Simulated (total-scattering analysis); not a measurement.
# Cooling Si: from the melt to an amorphous solid

Here are two simulated samples of Si that differ in temperature. The method: classical molecular dynamics, Stillinger-Weber potential (Stillinger and Weber, Phys. Rev. B 31, 5262 (1985)). Each curve is an average over some 8 ps. The melt was made from a random start and cooled at 50 K/ps.

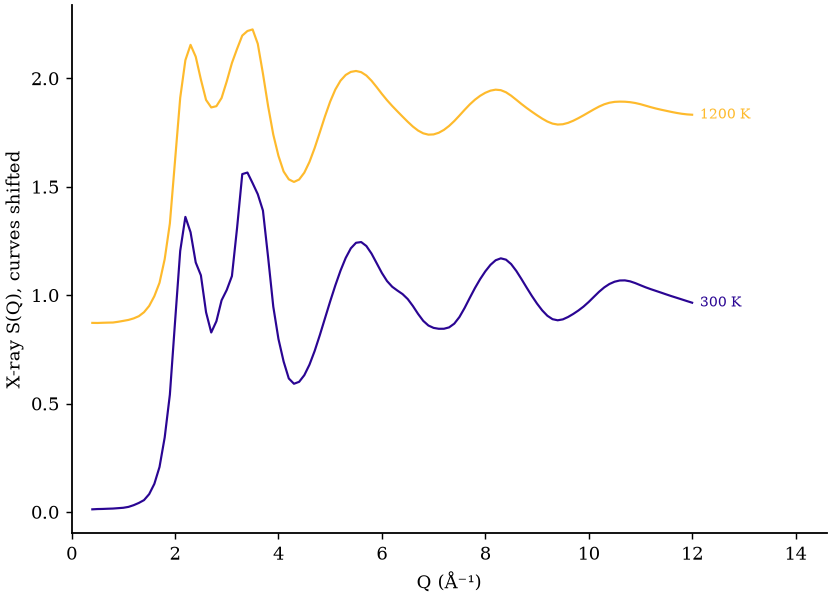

| temperature (K) | density (g/cm³) | highest peak of S(Q) (Å⁻¹) | S there |
| --- | --- | --- | --- |
| 300 | 2.50 | 3.35 | 1.58 |
| 1200 | 2.47 | 3.48 | 1.37 |

On cooling from 1200 to 300 K the highest peak of S(Q) grows from 1.37 to 1.58: the colder the sample, the sharper its local order. The hottest sample is 1.0 % less dense than the coldest. At 300 K the atoms hardly diffuse any more, yet the curve still looks like a liquid's: broad waves and no sharp lines. That is what marks an amorphous solid. So fast a quench leaves no time for crystals; at ordinary rates they may well form.

Run time: 2.7 min on 1 thread of Intel Xeon Gold 6455B (Sapphire Rapids), shared host (LAMMPS, dynamics of 91709 steps in all, Si, 1000 atoms).
